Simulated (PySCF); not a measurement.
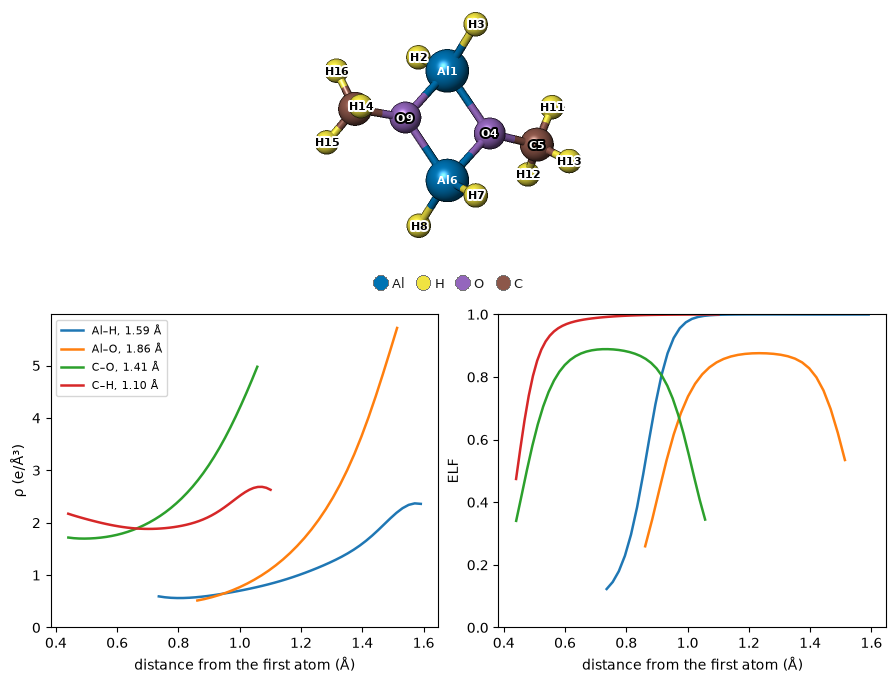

*C2H10Al2O2. Electron density and ELF along straight lines between neighbouring atoms. The curves leave out the atomic cores. The structure is drawn too.*

Geometry: PBE0-D3(BJ)/def2-SVP.

These are results of PBE0/pcSseg-1 Al:pcSseg-2, SCF density, gas phase, non-relativistic in PySCF 2.14.0, not measurements.

```xyz
16

Al   -0.4267    1.2362    0.5798
H    -1.9784    1.3959    0.8984
H     0.5987    2.4107    0.8979
O    -0.1271    0.4745   -1.0935
C    -0.4311    0.9534   -2.3843
Al    0.4955   -1.2036   -0.5707
H     2.0400   -1.4001   -0.8974
H    -0.5690   -2.3477   -0.8770
O     0.2175   -0.4327    1.1037
C     0.3899   -0.9846    2.3893
H    -0.7590    2.0026   -2.3334
H    -1.2402    0.3588   -2.8387
H     0.4587    0.9033   -3.0318
H     1.4597   -1.0453    2.6462
H    -0.0476   -1.9946    2.4355
H    -0.1152   -0.3608    3.1425
```

Q: Compare the contacts.

A: Al–H (1.59 Å): ρ is about 0.56 e/Å³ halfway; the ELF climbs to about 1 towards the hydrogen.
Al–O (1.86 Å): ρ at the midpoint is about 0.62 e/Å³; the ELF peaks at about 0.90 in the valence shell of O, 0.6 Å from its nucleus, and is about 0.55 at the midpoint.
C–O (1.41 Å): ρ at the midpoint is about 2 e/Å³, with its minimum of 1.7 e/Å³ about 0.5 Å from C; the ELF peaks at about 0.90 between the atoms (a polar covalent bond).
C–H (1.10 Å): the density is about 2 e/Å³ at the midpoint; the ELF climbs to about 1 towards the hydrogen (an ordinary covalent bond to hydrogen).

Timing: the PBE0/pcSseg-1 Al:pcSseg-2 NMR shielding run behind this (16 atoms in its input) took 33 s on one thread of Arm Neoverse V2, with a peak memory of 1.3 GiB. The host was shared with other jobs, which can slow a run.
